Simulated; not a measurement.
## Molecular dynamics, with input and output: C$_{3}$H$_{6}$S (part 4 of 4)

C$_{3}$H$_{6}$S; RKS PBE0-D4/6-31G. It belongs to a series of runs on one base structure; here: dynamics from the highest image of the converged band.

Geometry of the input (Å):
```
C  -0.6568  1.0226  0.0218
C  0.1911  -0.1312  0.5698
C  1.0499  -0.9203  -0.1972
S  0.2324  -1.7465  -1.5442
H  -0.8262  0.9248  -1.0532
H  -1.6279  1.0807  0.5219
H  -0.1284  1.9671  0.2060
H  -0.6936  -1.0949  -0.2100
H  0.4714  0.0216  1.6140
H  2.0711  -1.1751  0.0740
```

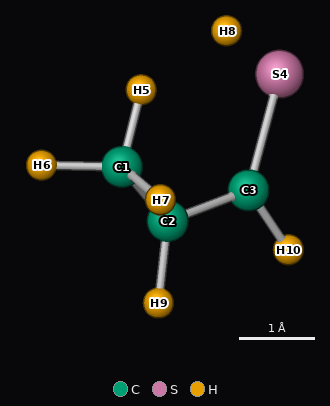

**Figure 1.** The geometry at step 150 of the log (ball-and-stick view, seen at a tilt; atoms are numbered from 1 in the order of the input).

Trajectory as extended XYZ, continued
```
10
Properties=species:S:1:pos:R:3:forces:R:3 step=100 time_fs=50.0 energy=-14032.36598 temperature=1313.9
C    -0.7480    0.9680    0.1752    0.9898   0.2007  -0.8470
C     0.5645    0.2290    0.3985   -1.1947  -0.7527   2.2017
C     0.6799   -1.0851    0.1473    1.3804  -0.3339  -2.0589
S     0.2992   -1.7817   -1.6599   -2.7987   1.6096   2.2916
H    -1.2847    0.6200   -0.7413    0.6218   0.9414   0.2600
H    -1.4343    0.6764    0.9625   -0.0331  -0.0201   0.6480
H    -0.5588    2.0440    0.2761   -0.5669  -0.0164  -0.6442
H    -1.0461   -1.0040   -1.5721    2.2211  -1.5521  -0.6697
H     1.2146    0.5681    1.2514   -0.9490  -0.0529  -0.5183
H     1.2962   -1.7370    0.7665    0.3292  -0.0236  -0.6632
10
Properties=species:S:1:pos:R:3:forces:R:3 step=105 time_fs=52.5 energy=-14032.76963 temperature=1698.7
C    -0.7499    0.9820    0.1803    1.3578  -0.1251  -0.9212
C     0.5371    0.2052    0.3753   -1.4023  -0.5667   2.5213
C     0.7141   -1.1019    0.1333    0.4049   0.5152  -2.4231
S     0.2932   -1.7733   -1.6459    1.1325  -0.7935   1.8587
H    -1.3414    0.7272   -0.6916    0.2451   0.4815  -0.7295
H    -1.4133    0.7115    0.9773   -0.2600  -0.0445   1.0534
H    -0.4392    2.0105    0.2926   -0.7974   0.7396  -0.4732
H    -0.8505   -1.1232   -1.6992   -1.3926   0.7183  -0.3058
H     1.0403    0.6372    1.2688    0.0230  -0.6096  -0.3597
H     1.3227   -1.7490    0.7311    0.6889  -0.3150  -0.2210
10
Properties=species:S:1:pos:R:3:forces:R:3 step=109 time_fs=54.5 energy=-14032.37494 temperature=1327.4
C    -0.7468    0.9930    0.1810    0.5062   0.0627  -0.2651
C     0.5103    0.1841    0.3657   -1.4093  -0.6859   2.3210
C     0.7432   -1.1137    0.1136   -0.1257   0.9674  -2.2338
S     0.2897   -1.7675   -1.6320    5.7156  -3.6152   2.1985
H    -1.3744    0.8353   -0.6783    0.0536   0.1036  -0.8812
H    -1.4056    0.7383    1.0305    0.3138   0.2781   0.0490
H    -0.3771    2.0115    0.2849   -0.8818   0.5400  -0.2756
H    -0.7482   -1.1917   -1.8181   -5.6000   3.2693  -0.8055
H     0.8992    0.6682    1.2675    0.9417  -0.8398   0.1702
H     1.3713   -1.7699    0.6907    0.4860  -0.0803  -0.2775
10
Properties=species:S:1:pos:R:3:forces:R:3 step=114 time_fs=57.0 energy=-14032.76792 temperature=1698.5
C    -0.7412    1.0072    0.1805   -0.9253   0.7657  -0.5909
C     0.4706    0.1545    0.3641   -0.8302  -0.7610   2.1601
C     0.7790   -1.1240    0.0791   -0.4563   1.3377  -1.5231
S     0.2932   -1.7653   -1.6113    0.5056  -1.2381   0.2314
H    -1.4090    0.9745   -0.7017    0.5213  -0.3752   0.1293
H    -1.3791    0.7871    1.0957    0.5121   0.4597  -0.9831
H    -0.3460    2.0384    0.2614   -0.7269  -0.0710  -0.0258
H    -0.8609   -1.1346   -1.9989   -0.0414   0.3844   0.5783
H     0.7748    0.6616    1.2760    1.5659  -1.0082   0.5403
H     1.4546   -1.7973    0.6236   -0.1248   0.5059  -0.5164
10
Properties=species:S:1:pos:R:3:forces:R:3 step=118 time_fs=59.0 energy=-14032.48585 temperature=1430.6
C    -0.7395    1.0212    0.1780   -1.1364   1.2114  -1.1160
C     0.4358    0.1281    0.3707   -0.0425  -0.5969   2.2619
C     0.8060   -1.1275    0.0458   -0.8598   1.8133  -1.1015
S     0.2976   -1.7658   -1.5942   -1.6595  -0.4095  -1.4297
H    -1.4165    1.0709   -0.7194    0.6877  -0.8457   0.6172
H    -1.3379    0.8449    1.1107   -0.0276   0.3186  -0.8594
H    -0.3522    2.0596    0.2407   -0.2766  -0.2421   0.1356
H    -0.9830   -1.0565   -2.1260    2.1852  -0.8070   1.5651
H     0.7396    0.6134    1.3038    1.4365  -1.0779   0.2836
H     1.5186   -1.8000    0.5494   -0.3069   0.6357  -0.3569
10
Properties=species:S:1:pos:R:3:forces:R:3 step=123 time_fs=61.5 energy=-14032.33405 temperature=1284.4
C    -0.7419    1.0439    0.1699    0.1011   0.9377  -1.0496
C     0.3924    0.0926    0.3893    0.9471  -0.2833   2.3128
C     0.8356   -1.1234   -0.0008   -1.6569   2.5780  -0.7750
S     0.3003   -1.7671   -1.5753   -2.1716  -0.5558  -2.7099
H    -1.3927    1.1449   -0.7127    0.1259  -1.1927   0.0708
H    -1.2930    0.9326    1.0899   -1.0594   0.0012   0.2097
H    -0.3716    2.0753    0.2221    0.4645   0.0466   0.1913
H    -1.0223   -1.0002   -2.2017    2.5798  -1.0438   1.8804
H     0.7687    0.4968    1.3509    0.6750  -0.8089  -0.2956
H     1.5846   -1.7717    0.4402   -0.0054   0.3210   0.1651
10
Properties=species:S:1:pos:R:3:forces:R:3 step=127 time_fs=63.5 energy=-14032.62274 temperature=1563.2
C    -0.7438    1.0655    0.1599    1.1593   0.2434   0.3651
C     0.3608    0.0630    0.4124    1.4744  -0.0347   2.0460
C     0.8536   -1.1110   -0.0408   -1.9867   2.7804  -0.3634
S     0.2996   -1.7689   -1.5637   -2.0994  -0.9526  -3.4165
H    -1.3667    1.1544   -0.7034   -0.5379  -1.1356  -0.8291
H    -1.2977    1.0042    1.0766   -1.2225  -0.1179   0.3845
H    -0.3699    2.0886    0.2149    0.7973   0.1899   0.0786
H    -0.9444   -0.9990   -2.1827    2.3130  -0.9090   1.8016
H     0.8233    0.3686    1.3782   -0.0528  -0.2253  -0.4897
H     1.6358   -1.7337    0.3578    0.1553   0.1614   0.4229
10
Properties=species:S:1:pos:R:3:forces:R:3 step=132 time_fs=66.0 energy=-14033.14540 temperature=2062.1
C    -0.7413    1.0934    0.1496    0.7858  -0.3445   1.8994
C     0.3279    0.0261    0.4502    1.5704   0.3680   1.2578
C     0.8675   -1.0834   -0.0923   -1.3527   2.0565   0.4373
S     0.2955   -1.7730   -1.5549   -0.0841  -2.5746  -3.0019
H    -1.3596    1.1070   -0.7325   -0.1688  -0.7909  -0.4852
H    -1.3631    1.0876    1.0729   -0.3316  -0.1449  -0.6624
H    -0.3274    2.1123    0.2087    0.5540  -0.2348  -0.2074
H    -0.7329   -1.0403   -2.0675   -0.0798   0.6061   0.5485
H     0.8873    0.2000    1.3887   -0.6102   0.6580  -0.1381
H     1.7048   -1.6754    0.2763   -0.2831   0.4013   0.3521
10
Properties=species:S:1:pos:R:3:forces:R:3 step=136 time_fs=68.0 energy=-14032.67367 temperature=1615.0
C    -0.7365    1.1146    0.1477   -0.0543  -0.9358   1.6285
C     0.3072   -0.0022    0.4852    1.2306   0.8315   0.4042
C     0.8735   -1.0538   -0.1320   -0.4965   1.2307   1.1274
S     0.2921   -1.7798   -1.5519    3.9557  -5.9591  -1.2119
H    -1.3617    1.0346   -0.7767    0.7345  -0.2556   0.6298
H    -1.4330    1.1481    1.0463    0.3549  -0.1561  -1.0715
H    -0.2690    2.1227    0.1959    0.1228  -0.6002  -0.4013
H    -0.5684   -1.0439   -1.9522   -4.5885   4.2031  -1.7913
H     0.9146    0.0904    1.3904   -0.6697   1.1577   0.3911
H     1.7496   -1.6128    0.2267   -0.5896   0.4838   0.2950
10
Properties=species:S:1:pos:R:3:forces:R:3 step=141 time_fs=70.5 energy=-14033.00949 temperature=1930.5
C    -0.7304    1.1364    0.1522   -0.0646  -2.1090   0.7747
C     0.2867   -0.0336    0.5305    0.7036   1.5150  -0.3854
C     0.8790   -1.0112   -0.1764    0.0065   0.7478   1.9868
S     0.2933   -1.7973   -1.5508   -0.0917  -2.1939  -2.9551
H    -1.3250    0.9331   -0.7989    1.0728   0.4146   0.9585
H    -1.5021    1.2157    0.9599    0.4848  -0.0916  -0.4581
H    -0.1902    2.1049    0.1585   -0.1951  -0.5165  -0.4383
H    -0.5688   -0.8556   -1.8862   -1.1229   0.8344  -0.5857
H     0.9137    0.0151    1.4144   -0.5488   1.3021   0.7157
H     1.7768   -1.5110    0.1814   -0.2446   0.0971   0.3869
10
Properties=species:S:1:pos:R:3:forces:R:3 step=145 time_fs=72.5 energy=-14032.75735 temperature=1691.7
C    -0.7257    1.1466    0.1589    0.8651  -2.8863   0.3952
C     0.2730   -0.0533    0.5657    0.4483   2.0654  -0.5023
C     0.8831   -0.9743   -0.2049   -0.0829   0.5918   2.4501
S     0.2948   -1.8149   -1.5535   -2.4755   1.1412  -3.4890
H    -1.2520    0.8668   -0.7786    0.5666   0.5506   0.1006
H    -1.5380    1.2659    0.8700    0.0075   0.0601   0.4962
H    -0.1341    2.0686    0.1101   -0.2022  -0.1442  -0.3036
H    -0.6404   -0.6483   -1.8680    1.1371  -2.1348   0.0232
H     0.8888    0.0100    1.4622   -0.5185   1.0618   0.4175
H     1.7871   -1.4243    0.1614    0.2542  -0.3057   0.4121
10
Properties=species:S:1:pos:R:3:forces:R:3 step=150 time_fs=75.0 energy=-14032.19325 temperature=1148.6
C    -0.7156    1.1464    0.1694    1.5056  -2.9015   0.7810
C     0.2578   -0.0686    0.6074    0.2583   2.6566  -0.3761
C     0.8881   -0.9257   -0.2294    0.2230   0.0058   3.0035
S     0.2928   -1.8351   -1.5626   -2.6248   2.5778  -2.7650
H    -1.1349    0.8107   -0.7550   -0.3502   0.2269  -1.2492
H    -1.5823    1.3322    0.7839   -0.0243   0.1326   0.7691
H    -0.0746    2.0165    0.0348   -0.1768   0.1752   0.0358
H    -0.6738   -0.4999   -1.8464    1.4402  -2.9505  -0.0604
H     0.8301    0.0579    1.5410   -0.4055   0.4806  -0.2569
H     1.8119   -1.3317    0.1567    0.1545  -0.4035   0.1182
10
Properties=species:S:1:pos:R:3:forces:R:3 step=155 time_fs=77.5 energy=-14032.19428 temperature=1148.8
C    -0.6989    1.1319    0.1831    0.3623  -2.3398  -0.2465
C     0.2439   -0.0706    0.6471    0.0780   2.8719  -0.7058
C     0.8944   -0.8772   -0.2388    0.7326  -0.7498   3.4618
S     0.2860   -1.8505   -1.5769   -2.0833   3.2186  -1.7201
H    -1.0341    0.7713   -0.7937   -0.4921   0.3832  -0.4142
H    -1.6226    1.4041    0.7388    0.9055  -0.2307   0.1028
H    -0.0266    1.9729   -0.0377   -0.3179   0.1103   0.4879
H    -0.6233   -0.5244   -1.8285    1.1410  -2.8635  -0.2392
H     0.7488    0.1345    1.6066    0.0283  -0.1160  -0.4926
H     1.8438   -1.2623    0.1587   -0.3544  -0.2842  -0.2341
10
Properties=species:S:1:pos:R:3:forces:R:3 step=159 time_fs=79.5 energy=-14032.45266 temperature=1395.9
C    -0.6837    1.1117    0.1934   -0.3555  -1.7142  -1.8874
C     0.2332   -0.0620    0.6764    0.0584   2.5729  -1.3621
C     0.9017   -0.8409   -0.2340    0.5905  -1.1497   3.4364
S     0.2777   -1.8587   -1.5907   -0.9450   2.6325  -0.6859
H    -0.9745    0.7555   -0.8451   -0.4516   0.6127   0.8140
H    -1.6203    1.4529    0.7104    1.1218  -0.5240  -0.0553
H    -0.0012    1.9430   -0.0763   -0.3762   0.0087   0.7639
H    -0.5345   -0.6652   -1.8246    0.2031  -1.7144  -0.5731
H     0.6838    0.1929    1.6396    0.4797  -0.4122  -0.2245
H     1.8568   -1.2197    0.1521   -0.3252  -0.3123  -0.2261
10
Properties=species:S:1:pos:R:3:forces:R:3 step=164 time_fs=82.0 energy=-14032.11180 temperature=1068.7
C    -0.6662    1.0791    0.1976   -0.3591  -0.6918  -2.9273
C     0.2203   -0.0400    0.7066    0.5391   1.6242  -1.9096
C     0.9132   -0.8007   -0.2128   -0.3627  -1.3839   2.7040
S     0.2664   -1.8653   -1.6088    3.6051  -2.5132   1.7130
H    -0.9253    0.7667   -0.8672   -0.5768   0.3521   1.0451
H    -1.5628    1.4866    0.6752    0.2433  -0.4943   0.4252
H     0.0118    1.9071   -0.0838   -0.1267   0.1309   0.7936
H    -0.4343   -0.9025   -1.8576   -3.9510   4.0147  -2.0228
H     0.6291    0.2439    1.6703    0.7665  -0.5403   0.1074
H     1.8590   -1.1844    0.1335    0.2224  -0.4982   0.0714
10
Properties=species:S:1:pos:R:3:forces:R:3 step=168 time_fs=84.0 energy=-14032.30261 temperature=1249.7
C    -0.6536    1.0503    0.1909   -0.2298   0.4572  -2.2617
C     0.2118   -0.0164    0.7241    1.4214   0.5559  -1.6639
C     0.9213   -0.7735   -0.1859   -0.9866  -1.6027   1.8422
S     0.2614   -1.8728   -1.6214    3.4265  -1.4324   2.2600
H    -0.9105    0.7910   -0.8431   -0.7658  -0.1908  -0.0024
H    -1.5038    1.4924    0.6639   -0.6788  -0.2796   0.8969
H     0.0162    1.8838   -0.0563    0.1750   0.3527   0.5735
H    -0.4965   -0.9586   -1.9620   -3.2894   3.1726  -1.7983
H     0.6166    0.2620    1.6975    0.6053  -0.5287  -0.0499
H     1.8676   -1.1766    0.1203    0.3222  -0.5043   0.2035
10
Properties=species:S:1:pos:R:3:forces:R:3 step=173 time_fs=86.5 energy=-14032.45792 temperature=1401.1
C    -0.6392    1.0172    0.1732   -1.1301   2.6617  -0.2885
C     0.2081    0.0152    0.7388    2.6087  -0.9434  -0.9691
C     0.9274   -0.7470   -0.1442   -0.6684  -2.2800   0.8886
S     0.2600   -1.8837   -1.6337   -0.6960   3.3063   0.4610
H    -0.9335    0.8096   -0.8197   -0.8011  -0.6129  -1.2324
H    -1.4631    1.4828    0.6953   -0.5387  -0.4979   0.6269
H     0.0300    1.8730    0.0071    0.1039   0.3092   0.1278
H    -0.7198   -0.8891   -2.1717    1.2773  -1.4749   0.6419
H     0.6314    0.2572    1.7267    0.1687  -0.3237  -0.4060
H     1.8910   -1.1917    0.1140   -0.3242  -0.1442   0.1497
10
Properties=species:S:1:pos:R:3:forces:R:3 step=177 time_fs=88.5 energy=-14031.97036 temperature=932.4
C    -0.6316    0.9997    0.1572   -2.3537   3.8693   0.0580
C     0.2142    0.0375    0.7468    2.9718  -1.8127  -0.7240
C     0.9297   -0.7339   -0.1075   -0.2165  -2.8920   0.0236
S     0.2584   -1.8885   -1.6427   -1.4492   3.8201   0.0494
H    -0.9845    0.8007   -0.8449   -0.1743  -0.3562  -0.2276
H    -1.4539    1.4545    0.7476    0.0256  -0.7658  -0.0583
H     0.0451    1.8774    0.0644   -0.3148   0.0368  -0.3125
H    -0.8620   -0.8783   -2.3218    2.2189  -1.9727   1.3560
H     0.6521    0.2391    1.7346   -0.0615  -0.0068  -0.3285
H     1.8987   -1.2114    0.1158   -0.6463   0.0802   0.1639
10
Properties=species:S:1:pos:R:3:forces:R:3 step=182 time_fs=91.0 energy=-14031.76188 temperature=731.7
C    -0.6328    0.9948    0.1375   -2.7459   3.4498   0.3088
C     0.2347    0.0573    0.7534    2.2107  -1.7467  -1.0322
C     0.9315   -0.7306   -0.0619   -0.1769  -3.2424  -1.1975
S     0.2541   -1.8882   -1.6539   -1.4737   3.4485  -0.0482
H    -1.0540    0.7724   -0.8824    0.6610   0.0719   1.1309
H    -1.4423    1.3799    0.8086    0.0816  -0.5478  -0.5600
H     0.0458    1.8850    0.1176   -0.6769  -0.0311  -0.7828
H    -0.9218   -0.9679   -2.4366    2.3950  -1.6756   1.6864
H     0.6753    0.2177    1.7300   -0.0750   0.3889   0.1993
H     1.8769   -1.2334    0.1277   -0.2000  -0.1154   0.2952
10
Properties=species:S:1:pos:R:3:forces:R:3 step=186 time_fs=93.0 energy=-14032.11822 temperature=1074.6
C    -0.6433    1.0033    0.1229   -1.7783   1.9683   1.2290
C     0.2593    0.0671    0.7550    1.0455  -0.7744  -1.1586
C     0.9323   -0.7396   -0.0294   -0.3379  -3.2396  -2.0763
S     0.2487   -1.8832   -1.6629   -0.9633   2.6522   0.1402
H    -1.0851    0.7510   -0.8708    0.6980   0.1358   0.8593
H    -1.4305    1.2965    0.8358   -0.3781  -0.0477  -0.4325
H     0.0190    1.8908    0.1283   -0.6248   0.2804  -0.9239
H    -0.8680   -1.1118   -2.4572    2.0137  -1.0190   1.6409
H     0.6906    0.2157    1.7325   -0.0730   0.5319   0.3661
H     1.8498   -1.2558    0.1494    0.3981  -0.4878   0.3558
10
Properties=species:S:1:pos:R:3:forces:R:3 step=191 time_fs=95.5 energy=-14032.41896 temperature=1359.0
C    -0.6638    1.0223    0.1108   -0.0258   0.2418   2.8766
C     0.2943    0.0763    0.7521   -0.1602   0.8094  -0.6976
C     0.9321   -0.7655    0.0018    0.0473  -3.3314  -2.5819
S     0.2407   -1.8729   -1.6736    2.5586  -0.0635   2.5004
H    -1.0908    0.7289   -0.8198    0.0169  -0.2501  -0.7875
H    -1.4379    1.1916    0.8488   -0.7853   0.4738  -0.0864
H    -0.0464    1.9153    0.0935   -0.3755   0.7330  -0.7276
H    -0.7071   -1.3354   -2.4044   -1.2922   1.4526  -0.5280
H     0.7048    0.2408    1.7515   -0.1920   0.4157  -0.1421
H     1.8348   -1.3091    0.1944    0.2082  -0.4814   0.1741
10
Properties=species:S:1:pos:R:3:forces:R:3 step=195 time_fs=97.5 energy=-14031.94807 temperature=916.4
C    -0.6809    1.0389    0.1109    0.5175  -0.5381   3.0347
C     0.3222    0.0861    0.7470   -0.6148   1.5353  -0.6142
C     0.9319   -0.7982    0.0177    0.2403  -3.0185  -2.2509
S     0.2377   -1.8646   -1.6788    6.8550  -2.3838   5.7884
H    -1.0912    0.7025   -0.8045   -0.1643  -0.3762  -1.1022
H    -1.4748    1.1260    0.8533   -0.4580   0.6458  -0.2046
H    -0.1164    1.9637    0.0341   -0.3966   0.5383  -0.3501
H    -0.6298   -1.4585   -2.3836   -5.4145   3.5497  -3.6865
H     0.7088    0.2789    1.7626   -0.1623   0.1991  -0.5268
H     1.8318   -1.3721    0.2383   -0.4023  -0.1516  -0.0880
10
Properties=species:S:1:pos:R:3:forces:R:3 step=200 time_fs=100.0 energy=-14032.67642 temperature=1608.7
C    -0.7004    1.0570    0.1234    0.1676  -1.1625   0.8818
C     0.3543    0.1049    0.7375   -0.6489   1.1611  -1.4472
C     0.9322   -0.8518    0.0278   -0.7216  -1.3094  -1.2609
S     0.2437   -1.8573   -1.6769    1.8071  -0.2241   1.5745
H    -1.0960    0.6536   -0.8328    0.3615   0.2198   0.4612
H    -1.5422    1.0784    0.8464    0.2281   0.6579  -0.4585
H    -0.2266    2.0475   -0.0564   -0.5498  -0.4294   0.2638
H    -0.7667   -1.4493   -2.5094   -0.2583   1.1047   0.5531
H     0.7067    0.3366    1.7501    0.1460  -0.0097  -0.3593
H     1.8072   -1.4589    0.2884   -0.5317  -0.0085  -0.2085
```

Run time: the PBE0-D4/6-31G dynamics run behind this (10 atoms in its input) needed 7.6 min (wall time) on one thread of Arm Neoverse V1, with a peak memory of 0.11 GiB. Launch command: `dft run input.yaml --threads 1 --pin off --max-ram 2048MiB --backend cpu --events-out ev --progress --plain --runs-dir out`. The host was shared, and the program was a development build.
